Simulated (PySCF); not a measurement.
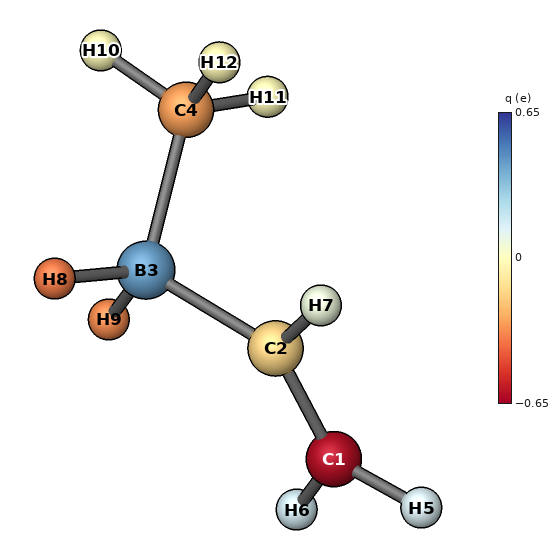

Atoms are coloured by their ESP-fitted charges. The species has charge −1 and is a spin singlet. The computed structure is the end point of a GFN2-xTB optimisation. No frequency run is at hand to confirm it as a minimum. Level of theory: PBE0/pcSseg-1, gas phase (PySCF 2.14.0).

Give the ESP-fitted charges atom by atom.

| atom | value (e) |
| --- | --- |
| C1 | −0.60 |
| C2 | −0.15 |
| B3 | 0.42 |
| C4 | −0.28 |
| H5 | 0.13 |
| H6 | 0.15 |
| H7 | 0.07 |
| H8 | −0.35 |
| H9 | −0.32 |
| H10 | −0.02 |
| H11 | −0.02 |
| H12 | −0.03 |

The geometry is semi-empirical. Around B such bond lengths and angles can be off by a tenth of an ångström or more and by several degrees, and values that hang on the shape move with them.

Run time: the PBE0/pcSseg-1 NMR shielding run behind this (12 atoms in its input) took 7.2 s of wall time on one thread of Arm Neoverse V1, with a peak memory of 0.54 GiB. The host was shared with other jobs, which can slow a run.
